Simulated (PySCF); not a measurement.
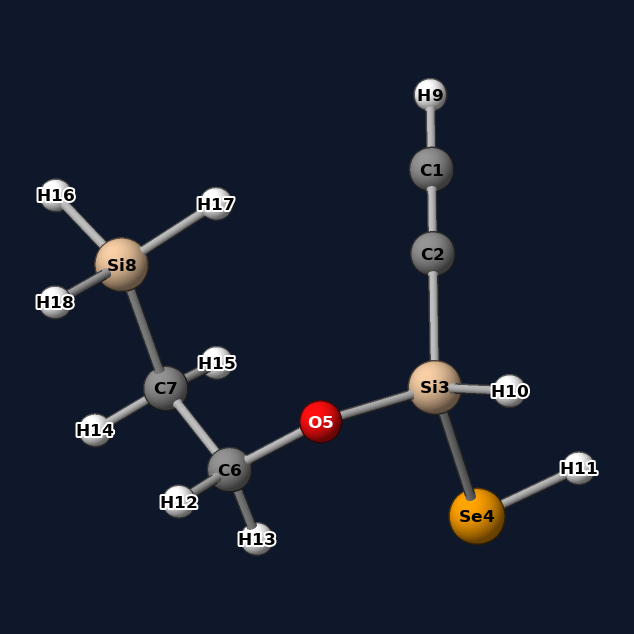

The questions are on isotropic NMR shieldings of the C atoms. The geometry was computed by an optimisation with GFN2-xTB. No frequency run is at hand to confirm it as a minimum. Level of theory: GIAO PBE0/pcSseg-1 NMR shielding, non-relativistic, gas phase (PySCF 2.14.0).

Which C atom is the most shielded (lowest chemical shift)?

C7 (171.2 ppm).

Which C atom is the least shielded (highest chemical shift)?

C1 (82.8 ppm).

How wide is the range of C shifts?

88.4 ppm.

List the isotropic NMR shieldings of the C atoms.

```csv
atom,σ (ppm)
C1,82.8
C2,94.0
C6,120.0
C7,171.2
```

The geometry is semi-empirical. Around Se, Si such bond lengths and angles can be off by a tenth of an ångström or more and by several degrees, and values that hang on the shape move with them.

The PBE0/pcSseg-1 NMR shielding run behind this (18 atoms in its input) took 1.9 min of wall time on one thread of Arm Neoverse N1, with a peak memory of 1.1 GiB. The host was shared, so the time is rough.
